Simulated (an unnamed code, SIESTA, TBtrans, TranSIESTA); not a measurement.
# Transport through Cu(111) with the stacking steps - + -, part 3 of 4

A study of how the conductance of Cu(111) with the stacking steps - + - changes with the level of theory. The current runs along the third cell vector; the first and last atoms are layers of the leads.

SIESTA 5.4.2, TranSIESTA 5.4.2, TBtrans 5.4.2 and the unnamed code; PBE, numerical atomic orbitals (DZP), PseudoDojo norm-conserving files converted to PSML; other levels are named step by step (the session's first sound run).

So far, transmission at the Fermi level: step 4 (transmission at zero bias, case PBE, DZP) 0.776; step 5 (unnamed code, PBE, case plane waves) 0.776. Also open channels of the lead: step 4 0.802.

In doubt: a PseudoDojo file used here is known to give poor structures and forces, which bears on pressures, cells, forces and phonons.

### Step 6. Self-consistent junction, 0 V, case basis TZP

This step: PBE, numerical atomic orbitals (TZP), PseudoDojo norm-conserving files converted to PSML; open system by non-equilibrium Green functions (TranSIESTA 5.4.2).

Changed here: basis TZP. A smaller basis is cheaper as a rule and a larger one more complete; the conductance shows what that is worth. The electrode was run again at this level first.

Input file DEV.fdf:

```
SystemLabel DEV
NumberOfAtoms 16
NumberOfSpecies 1
%block ChemicalSpeciesLabel
  1 29 Cu
%endblock ChemicalSpeciesLabel
LatticeConstant 1.0 Ang
%block LatticeVectors
  2.573869 0.000000 0.000000
  1.286934 2.229036 0.000000
  0.000000 0.000000 33.624880
%endblock LatticeVectors
AtomicCoordinatesFormat Ang
%block AtomicCoordinatesAndAtomicSpecies
  0.000000 0.000000 1.050777 1
  1.286934 0.743012 3.152332 1
  2.573869 1.486024 5.253887 1
  0.000000 0.000000 7.355442 1
  1.286934 0.743012 9.456997 1
  2.573869 1.486024 11.558552 1
  1.286934 0.743012 13.660107 1
  2.573869 1.486024 15.761662 1
  1.286934 0.743012 17.863217 1
  2.573869 1.486024 19.964772 1
  0.000000 0.000000 22.066327 1
  1.286934 0.743012 24.167882 1
  2.573869 1.486024 26.269437 1
  0.000000 0.000000 28.370992 1
  1.286934 0.743012 30.472547 1
  2.573869 1.486024 32.574102 1
%endblock AtomicCoordinatesAndAtomicSpecies
XC.Functional GGA
XC.Authors PBE
PAO.BasisSize TZP
PAO.EnergyShift 0.01 Ry
PAO.SplitNorm 0.15
Mesh.Cutoff 300 Ry
ElectronicTemperature 300 K
Spin non-polarized
MaxSCFIterations 200
SCF.MustConverge true
SCF.DM.Tolerance 0.002
SCF.H.Tolerance 0.03 eV
TS.SCF.DM.Tolerance 0.0001
TS.SCF.H.Tolerance 2.205e-04 Ry
SCF.Mixer.Method Pulay
SCF.Mixer.Weight 0.05
SCF.Mixer.History 10
WriteMullikenPop 1
%block kgrid.MonkhorstPack
  10 0 0 0.0
  0 10 0 0.0
  0 0 2 0.0
%endblock kgrid.MonkhorstPack
%block TS.Elecs
  Left
  Right
%endblock TS.Elecs
%block TS.Elec.Left
  HS ELEC.TSHS
  DM-init bulk
  chemical-potential Left
  semi-inf-direction -A3
  electrode-position 1
  bulk true
  Eta 0.0001 eV
  Out-of-core true
  tbt.Out-of-core false
%endblock TS.Elec.Left
%block TS.Elec.Right
  HS ELEC.TSHS
  DM-init bulk
  chemical-potential Right
  semi-inf-direction +A3
  electrode-position end -1
  bulk true
  Eta 0.0001 eV
  Out-of-core true
  tbt.Out-of-core false
%endblock TS.Elec.Right
%block TS.ChemPots
  Left
  Right
%endblock TS.ChemPots
%block TS.ChemPot.Left
  mu V/2
  contour.eq
    begin
      C-Left
      T-Left
    end
%endblock TS.ChemPot.Left
%block TS.Contour.C-Left
  part circle
  from -130.0 eV + V/2 to -10 kT + V/2
  points 40
  method g-legendre
%endblock TS.Contour.C-Left
%block TS.Contour.T-Left
  part tail
  from prev to inf
  points 10
  method g-fermi
%endblock TS.Contour.T-Left
%block TS.ChemPot.Right
  mu -V/2
  contour.eq
    begin
      C-Right
      T-Right
    end
%endblock TS.ChemPot.Right
%block TS.Contour.C-Right
  part circle
  from -130.0 eV - V/2 to -10 kT - V/2
  points 40
  method g-legendre
%endblock TS.Contour.C-Right
%block TS.Contour.T-Right
  part tail
  from prev to inf
  points 10
  method g-fermi
%endblock TS.Contour.T-Right
TS.Elecs.Neglect.Principal true
TS.Contours.Eq.Pole 2.5 eV
%block TS.Contours.nEq
  neq
%endblock TS.Contours.nEq
%block TS.Contour.nEq.neq
  part line
  from -|V|/2 - 5 kT to |V|/2 + 5 kT
  delta 0.02 eV
  method mid-rule
%endblock TS.Contour.nEq.neq
Diag.ParallelOverK true
SaveElectrostaticPotential true
DM.UseSaveDM true
SolutionMethod transiesta
TS.Voltage 0 eV
TS.SCF.dQ.Converge false
TS.Contours.nEq.Eta 0.005 eV
```

Command:

```
$ OMP_NUM_THREADS=1 mpirun -n 4 siesta DEV.fdf > tzp.scf0.out
```

The log of the run:

```text
[...]
initatomlists: Number of atoms, orbitals, and projectors:     16   400   288
siesta: k-grid: Number of k-points = 116
ts: Voltage                                         =    0.0000 Volts
Attempting to read DM, EDM from TSDE file... Failed...
Attempting to read DM from file... Failed...
InitMesh: MESH = 24 x 24 x 360 = 207360
[...]
iscf     Eharris(eV)        E_KS(eV)     FreeEng(eV)     dDmax    Ef(eV) dHmax(eV)
[...]
ts-scf:   13   -91273.907426   -91273.980312   -91273.980312  0.000930 -2.631494  0.011772
[...]
ts-scf:   15   -91273.974328   -91273.974254   -91273.974254  0.000115 -2.631494  0.006437
ts-q:   189.784    56.785     0.214    56.785     0.215 -0.220E-02
ts-scf:   16   -91273.968042   -91273.971278   -91273.971278  0.000042 -2.631494  0.001171
[...]
SCF Convergence by DM+H criterion
max |DM_out - DM_in|         :     0.0000418254
max |H_out - H_in|      (eV) :     0.0011714025
     Q(TS) - Q(dev)          :    -0.0021987584
SCF cycle converged after 16 iterations
Total charge                  [Q]  :    303.99780
Excess charge                [dQ]  : -2.19876E-03
siesta:         Total =  -82535.145355
siesta:         Fermi =      -2.631494
Job completed
```

The open region is not held to a fixed charge; it ends 0.0022 electron under neutrality, which is small.

### Step 7. T(E) at 0 V, case basis TZP

This step: PBE, numerical atomic orbitals (TZP), PseudoDojo norm-conserving files converted to PSML; open system by non-equilibrium Green functions (TBtrans 5.4.2).

Input file TBT.fdf:

```
TS.Voltage 0 eV
%block TBT.k
  20 0 0 0.0
  0 20 0 0.0
  0 0 1 0.0
%endblock TBT.k
%block TBT.Contour.line
  from -1.02 eV to 1.02 eV
  delta 0.04 eV
  method mid-rule
%endblock TBT.Contour.line
TBT.T.Bulk true
TBT.DOS.Gf true
TBT.T.Eig 0
TBT.Elecs.Eta 0.0001 eV
%include DEV.fdf
```

Command:

```
$ OMP_NUM_THREADS=1 mpirun -n 4 tbtrans TBT.fdf > tzp.tbt0.out
```

The log of the run:

```text
[set-up: chosen lines alone; mixer, timer, moment and ruler lines and repeats of a warning are left out throughout]
                           *  WELCOME TO TBtrans  *
reinit: Reading from file TBT.fdf
reinit: System Label: DEV
tbt: Number of transport k-points = 202
tbt: Electronic temperature (reference)             =  300.0000 K
tbt: No applied bias
tbt:           >> Electrodes <<
tbt: >> Left
tbt:   Chemical shift                               =    0.000000 eV
tbt:   Electronic temperature                       =  300.000000 K
[...]
tbt:   Electronic temperature                       =  300.000000 K
tbt:   Electrode self-energy imaginary Eta          =  0.1000E-03 eV
ts:              >> TBtrans contour <<
 Left principal cell is perfect!
 Right principal cell is perfect!
Region (10): [A]-device
  [ 4 -- 13 ]
  [ 1 -- 3 ]
  [ 4 -- 6 ]
  [ 14 -- 16 ]
  [ 11 -- 13 ]
Region (5): [TRI] device region
tbt: Estimated file size of DEV.TBT.nc: 15.849 MB
[...]
Currents (ensure entire Fermi function window):
Left -> Right, V [V] / I [A]:  0.00000     V /  0.00000     A
Left -> Right, V [V] / P [W]:  0.00000     V /  0.00000     W
```

One spin. Table of transmission by energy, zero at the Fermi level:

| energy (eV) | transmission |
| --- | --- |
| -1.000 | 0.552 |
| -0.880 | 0.586 |
| -0.760 | 0.659 |
| -0.640 | 0.659 |
| -0.520 | 0.658 |
| -0.400 | 0.659 |
| -0.280 | 0.673 |
| -0.160 | 0.747 |
| -0.040 | 0.764 |
| 0.000 | 0.778 |
| 0.040 | 0.780 |
| 0.160 | 0.760 |
| 0.280 | 0.763 |
| 0.400 | 0.768 |
| 0.520 | 0.787 |
| 0.640 | 0.860 |
| 0.760 | 0.844 |
| 0.880 | 0.844 |
| 1.000 | 0.830 |

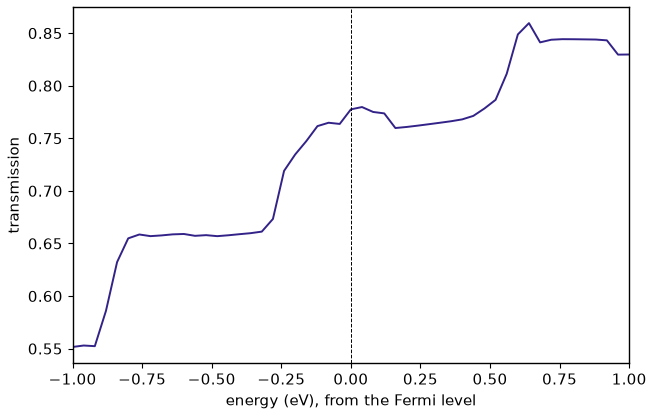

Transmission against energy.

The conductance is 0.773 G0, within 0.5 % of that of the case PBE, DZP. Per area that is a resistance of 9.6e-4 Ω µm², or 0.0346 fΩ m² once the contact resistance of the lead's 0.8021 channels (thermal mean) is taken off.

### Step 8. Self-consistent junction, 0 V, case basis SZ

This step: PBE, numerical atomic orbitals (SZ), PseudoDojo norm-conserving files converted to PSML; open system by non-equilibrium Green functions (TranSIESTA 5.4.2).

Changed here: basis SZ. A smaller basis is cheaper as a rule and a larger one more complete; the conductance shows what that is worth. The electrode was run again at this level first.

Edit DEV.fdf of step 6 so:

```diff
@@ -33,3 +33,3 @@
 XC.Authors PBE
-PAO.BasisSize TZP
+PAO.BasisSize SZ
 PAO.EnergyShift 0.01 Ry
```

Command:

```
$ OMP_NUM_THREADS=1 mpirun -n 4 siesta DEV.fdf > sz.scf0.out
```

The log of the run:

```text
[...]
initatomlists: Number of atoms, orbitals, and projectors:     16   160   288
siesta: k-grid: Number of k-points = 116
ts: Voltage                                         =    0.0000 Volts
Attempting to read DM, EDM from TSDE file... Failed...
Attempting to read DM from file... Failed...
InitMesh: MESH = 24 x 24 x 360 = 207360
[...]
iscf     Eharris(eV)        E_KS(eV)     FreeEng(eV)     dDmax    Ef(eV) dHmax(eV)
[...]
ts-scf:    8   -91477.345344   -91477.342160   -91477.342160  0.000134  4.376844  0.148357
[...]
ts-scf:   10   -91477.346332   -91477.330001   -91477.330001  0.000680  4.376844  0.002025
ts-q:   189.984    56.989     0.013    56.989     0.013 -0.283E-02
ts-scf:   11   -91477.329913   -91477.329958   -91477.329958  0.000006  4.376844  0.001717
[...]
SCF Convergence by DM+H criterion
max |DM_out - DM_in|         :     0.0000064760
max |H_out - H_in|      (eV) :     0.0017170961
     Q(TS) - Q(dev)          :    -0.0028267264
SCF cycle converged after 11 iterations
Total charge                  [Q]  :    303.99717
Excess charge                [dQ]  : -2.82673E-03
siesta:         Total =  -82447.459330
siesta:         Fermi =       4.376844
Job completed
```

The open region is not held to a fixed charge; it ends 0.0028 electron under neutrality, which is small.

### Step 9. T(E) at 0 V, case basis SZ

This step: PBE, numerical atomic orbitals (SZ), PseudoDojo norm-conserving files converted to PSML; open system by non-equilibrium Green functions (TBtrans 5.4.2).

TBT.fdf is that of step 7.

Command:

```
$ OMP_NUM_THREADS=1 mpirun -n 4 tbtrans TBT.fdf > sz.tbt0.out
```

The log of the run:

```text
[set-up: chosen lines alone; mixer, timer, moment and ruler lines and repeats of a warning are left out throughout]
                           *  WELCOME TO TBtrans  *
reinit: Reading from file TBT.fdf
reinit: System Label: DEV
tbt: Number of transport k-points = 202
tbt: Electronic temperature (reference)             =  300.0000 K
tbt: No applied bias
tbt:           >> Electrodes <<
tbt: >> Left
tbt:   Chemical shift                               =    0.000000 eV
tbt:   Electronic temperature                       =  300.000000 K
[...]
tbt:   Electronic temperature                       =  300.000000 K
tbt:   Electrode self-energy imaginary Eta          =  0.1000E-03 eV
ts:              >> TBtrans contour <<
 Left principal cell is perfect!
 Right principal cell is perfect!
Region (10): [A]-device
  [ 4 -- 13 ]
  [ 1 -- 3 ]
  [ 4 -- 6 ]
  [ 14 -- 16 ]
  [ 11 -- 13 ]
Region (5): [TRI] device region
tbt: Estimated file size of DEV.TBT.nc: 6.416 MB
[...]
Currents (ensure entire Fermi function window):
Left -> Right, V [V] / I [A]:  0.00000     V /  0.00000     A
Left -> Right, V [V] / P [W]:  0.00000     V /  0.00000     W
```

One spin. The transmission by energy, zero at the Fermi level:

| energy (eV) | transmission |
| --- | --- |
| -1.000 | 0.737 |
| -0.880 | 0.752 |
| -0.760 | 0.752 |
| -0.640 | 0.782 |
| -0.520 | 0.782 |
| -0.400 | 0.782 |
| -0.280 | 0.782 |
| -0.160 | 0.782 |
| -0.040 | 0.808 |
| 0.000 | 0.811 |
| 0.040 | 0.812 |
| 0.160 | 0.812 |
| 0.280 | 0.860 |
| 0.400 | 0.871 |
| 0.520 | 0.872 |
| 0.640 | 0.872 |
| 0.760 | 0.872 |
| 0.880 | 0.879 |
| 1.000 | 0.898 |

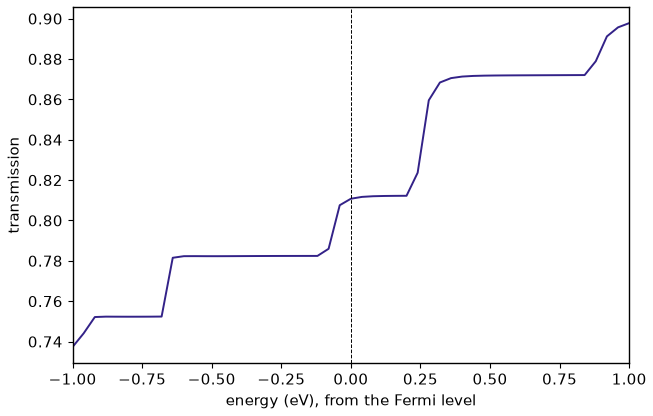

Transmission against energy.

The conductance is 0.808 G0, 4.4 % over that of the case PBE, DZP. Per area that is a resistance of 9.2e-4 Ω µm².

### Step 10. The junction at zero bias, case basis DZ

This step: PBE, numerical atomic orbitals (DZ), PseudoDojo norm-conserving files converted to PSML; open system by non-equilibrium Green functions (TranSIESTA 5.4.2).

Changed here: basis DZ. A smaller basis is cheaper as a rule and a larger one more complete; the conductance shows what that is worth. The electrode was run again at this level first.

Edit DEV.fdf of step 8 so:

```diff
@@ -33,3 +33,3 @@
 XC.Authors PBE
-PAO.BasisSize SZ
+PAO.BasisSize DZ
 PAO.EnergyShift 0.01 Ry
```

Command:

```
$ OMP_NUM_THREADS=1 mpirun -n 4 siesta DEV.fdf > dz.scf0.out
```

The log of the run:

```text
[...]
initatomlists: Number of atoms, orbitals, and projectors:     16   256   288
siesta: k-grid: Number of k-points = 116
ts: Voltage                                         =    0.0000 Volts
Attempting to read DM, EDM from TSDE file... Failed...
Attempting to read DM from file... Failed...
InitMesh: MESH = 24 x 24 x 360 = 207360
[...]
iscf     Eharris(eV)        E_KS(eV)     FreeEng(eV)     dDmax    Ef(eV) dHmax(eV)
[...]
ts-scf:   11   -91325.192276   -91325.188765   -91325.188765  0.001919 -1.091503  0.120617
[...]
ts-scf:   13   -91325.192071   -91325.188678   -91325.188678  0.001916 -1.091503  0.000541
ts-q:   190.469    57.464    -0.466    57.464    -0.466  0.830E-03
ts-scf:   14   -91325.188626   -91325.188654   -91325.188654  0.000016 -1.091503  0.000584
[...]
SCF Convergence by DM+H criterion
max |DM_out - DM_in|         :     0.0000163563
max |H_out - H_in|      (eV) :     0.0005840896
     Q(TS) - Q(dev)          :     0.0008300234
SCF cycle converged after 14 iterations
Total charge                  [Q]  :    304.00083
Excess charge                [dQ]  :  8.30023E-04
siesta:         Total =  -82509.027875
siesta:         Fermi =      -1.091503
Job completed
```

The open region is not held to a fixed charge; it ends 8.3e-4 electron over neutrality, which is small.

### Step 11. Transmission at zero bias, case basis DZ

This step: PBE, numerical atomic orbitals (DZ), PseudoDojo norm-conserving files converted to PSML; open system by non-equilibrium Green functions (TBtrans 5.4.2).

TBT.fdf is that of step 9.

Command:

```
$ OMP_NUM_THREADS=1 mpirun -n 4 tbtrans TBT.fdf > dz.tbt0.out
```

The log of the run:

```text
[set-up: chosen lines alone; mixer, timer, moment and ruler lines and repeats of a warning are left out throughout]
                           *  WELCOME TO TBtrans  *
reinit: Reading from file TBT.fdf
reinit: System Label: DEV
tbt: Number of transport k-points = 202
tbt: Electronic temperature (reference)             =  300.0000 K
tbt: No applied bias
tbt:           >> Electrodes <<
tbt: >> Left
tbt:   Chemical shift                               =    0.000000 eV
tbt:   Electronic temperature                       =  300.000000 K
[...]
tbt:   Electronic temperature                       =  300.000000 K
tbt:   Electrode self-energy imaginary Eta          =  0.1000E-03 eV
ts:              >> TBtrans contour <<
 Left principal cell is perfect!
 Right principal cell is perfect!
Region (10): [A]-device
  [ 4 -- 13 ]
  [ 1 -- 3 ]
  [ 4 -- 6 ]
  [ 14 -- 16 ]
  [ 11 -- 13 ]
Region (5): [TRI] device region
tbt: Estimated file size of DEV.TBT.nc: 10.189 MB
[...]
Currents (ensure entire Fermi function window):
Left -> Right, V [V] / I [A]:  0.00000     V /  0.00000     A
Left -> Right, V [V] / P [W]:  0.00000     V /  0.00000     W
```

One spin. Table of transmission by energy, zero at the Fermi level:

| energy (eV) | transmission |
| --- | --- |
| -1.000 | 0.637 |
| -0.920 | 0.662 |
| -0.800 | 0.661 |
| -0.720 | 0.662 |
| -0.600 | 0.676 |
| -0.520 | 0.683 |
| -0.400 | 0.748 |
| -0.320 | 0.752 |
| -0.200 | 0.778 |
| -0.120 | 0.780 |
| 0.000 | 0.781 |
| 0.120 | 0.781 |
| 0.200 | 0.782 |
| 0.320 | 0.805 |
| 0.400 | 0.822 |
| 0.480 | 0.843 |
| 0.600 | 0.868 |
| 0.720 | 0.897 |
| 0.800 | 0.899 |
| 0.880 | 0.899 |
| 1.000 | 0.899 |

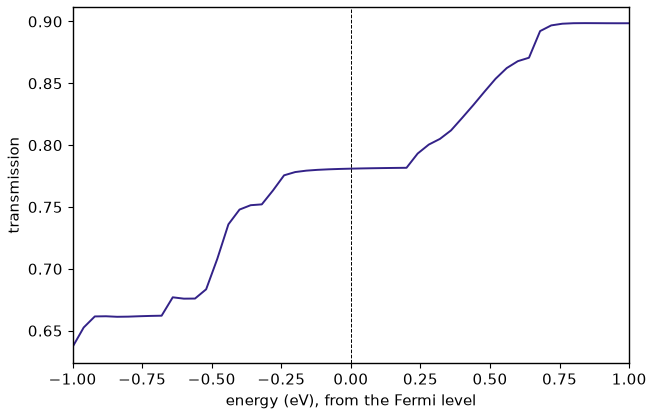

Transmission against energy.

The conductance is 0.781 G0, 0.93 % over that of the case PBE, DZP. Per area that is a resistance of 9.5e-4 Ω µm².

### Step 12. Self-consistent junction, 0 V, case basis SZP

This step: PBE, numerical atomic orbitals (SZP), PseudoDojo norm-conserving files converted to PSML; open system by non-equilibrium Green functions (TranSIESTA 5.4.2).

Changed here: basis SZP. A smaller basis is cheaper as a rule and a larger one more complete; the conductance shows what that is worth. The electrode was run again at this level first.

Edit DEV.fdf of step 10 so:

```diff
@@ -33,3 +33,3 @@
 XC.Authors PBE
-PAO.BasisSize DZ
+PAO.BasisSize SZP
 PAO.EnergyShift 0.01 Ry
```

Command:

```
$ OMP_NUM_THREADS=1 mpirun -n 4 siesta DEV.fdf > szp.scf0.out
```

The log of the run:

```text
[...]
initatomlists: Number of atoms, orbitals, and projectors:     16   208   288
siesta: k-grid: Number of k-points = 116
ts: Voltage                                         =    0.0000 Volts
Attempting to read DM, EDM from TSDE file... Failed...
Attempting to read DM from file... Failed...
InitMesh: MESH = 24 x 24 x 360 = 207360
[...]
iscf     Eharris(eV)        E_KS(eV)     FreeEng(eV)     dDmax    Ef(eV) dHmax(eV)
[...]
ts-scf:    9   -91243.636082   -91243.623354   -91243.623354  0.000105 -2.787148  0.023383
[...]
ts-scf:   11   -91243.655270   -91243.639718   -91243.639718  0.000124 -2.787148  0.028386
ts-q:   189.619    56.621     0.380    56.621     0.379 -0.133E-02
ts-scf:   12   -91243.624435   -91243.632708   -91243.632708  0.000078 -2.787148  0.002494
[...]
SCF Convergence by DM+H criterion
max |DM_out - DM_in|         :     0.0000779557
max |H_out - H_in|      (eV) :     0.0024940370
     Q(TS) - Q(dev)          :    -0.0013281880
SCF cycle converged after 12 iterations
Total charge                  [Q]  :    303.99867
Excess charge                [dQ]  : -1.32819E-03
siesta:         Total =  -82528.262018
siesta:         Fermi =      -2.787148
Job completed
```

The open region is not held to a fixed charge; it ends 0.0013 electron under neutrality, which is small.

### Step 13. T(E) at 0 V, case basis SZP

This step: PBE, numerical atomic orbitals (SZP), PseudoDojo norm-conserving files converted to PSML; open system by non-equilibrium Green functions (TBtrans 5.4.2).

TBT.fdf is that of step 11.

Command:

```
$ OMP_NUM_THREADS=1 mpirun -n 4 tbtrans TBT.fdf > szp.tbt0.out
```

The log of the run:

```text
[set-up: chosen lines alone; mixer, timer, moment and ruler lines and repeats of a warning are left out throughout]
                           *  WELCOME TO TBtrans  *
reinit: Reading from file TBT.fdf
reinit: System Label: DEV
tbt: Number of transport k-points = 202
tbt: Electronic temperature (reference)             =  300.0000 K
tbt: No applied bias
tbt:           >> Electrodes <<
tbt: >> Left
tbt:   Chemical shift                               =    0.000000 eV
tbt:   Electronic temperature                       =  300.000000 K
[...]
tbt:   Electronic temperature                       =  300.000000 K
tbt:   Electrode self-energy imaginary Eta          =  0.1000E-03 eV
ts:              >> TBtrans contour <<
 Left principal cell is perfect!
 Right principal cell is perfect!
Region (10): [A]-device
  [ 4 -- 13 ]
  [ 1 -- 3 ]
  [ 4 -- 6 ]
  [ 14 -- 16 ]
  [ 11 -- 13 ]
Region (5): [TRI] device region
tbt: Estimated file size of DEV.TBT.nc: 8.303 MB
[...]
Currents (ensure entire Fermi function window):
Left -> Right, V [V] / I [A]:  0.00000     V /  0.00000     A
Left -> Right, V [V] / P [W]:  0.00000     V /  0.00000     W
```

One spin. Table of transmission by energy, zero at the Fermi level:

| energy (eV) | transmission |
| --- | --- |
| -1.000 | 0.560 |
| -0.920 | 0.631 |
| -0.800 | 0.660 |
| -0.720 | 0.658 |
| -0.600 | 0.658 |
| -0.520 | 0.675 |
| -0.400 | 0.659 |
| -0.320 | 0.671 |
| -0.200 | 0.744 |
| -0.120 | 0.763 |
| 0.000 | 0.793 |
| 0.120 | 0.779 |
| 0.200 | 0.765 |
| 0.320 | 0.765 |
| 0.400 | 0.768 |
| 0.480 | 0.778 |
| 0.600 | 0.803 |
| 0.680 | 0.870 |
| 0.720 | 0.844 |
| 0.800 | 0.845 |
| 0.880 | 0.845 |
| 1.000 | 0.830 |

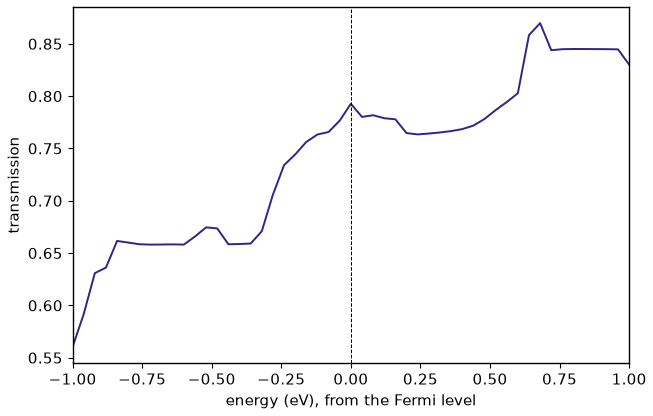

Transmission, plotted against energy.

The conductance is 0.782 G0, 1.1 % over that of the case PBE, DZP. Per area that is a resistance of 9.5e-4 Ω µm².

[end of part 3 of 4]

[Logs are printed without paths, hosts, clocks, repeated set-up lines and the standing remarks that a program may print on its own settings, such as how far it seeks lower states.]

[Hosts, paths, dates, database ids (printed as entryN), source tags and the programs' standing remarks are cut or masked in the printed files.]

[The hand estimate by Mott's formula is printed only where it lies within 25 % of the full integral.]
